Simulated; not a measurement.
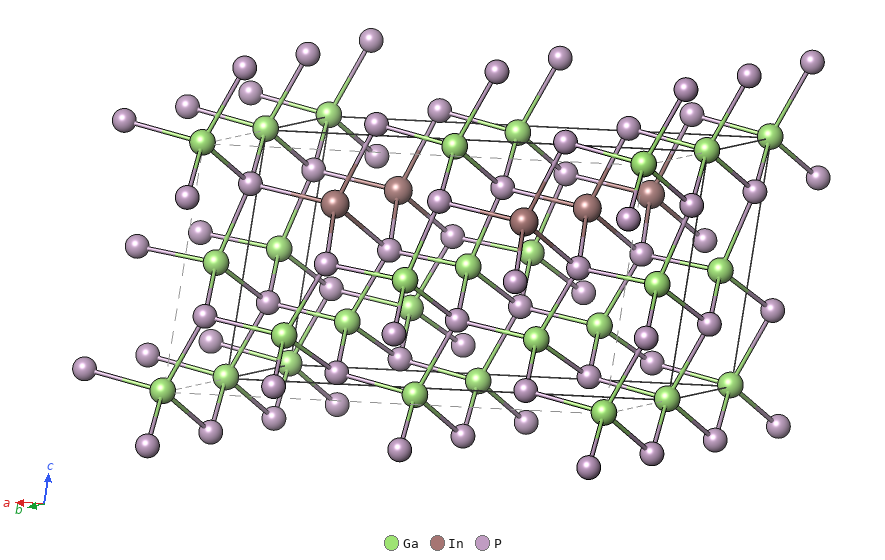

A ball-and-stick rendering, viewed from a general direction. 1×2×1 cells are drawn; the solid outline is the conventional unit cell. Some atoms of the next cells are drawn as well.

InGa₃P₄, space group Cm (No. 8), a = 13.05 Å, b = 3.93 Å, c = 6.83 Å, α = 90.00°, β = 99.92°, γ = 90.00°.

Theory: difference of finished runs, DFT, r2SCAN, plane waves, PAW. Numerical settings: a cutoff energy of 500 eV.

What is the electronic character?

A semiconductor at this level, with a gap of 1.58 eV.

The structure comes from a structure type filled with these elements by a generator (whether the compound takes this form wasn't checked). Earlier steps of the study may have refined or changed the cell and positions. The program was used for an electronic-structure calculation on it.
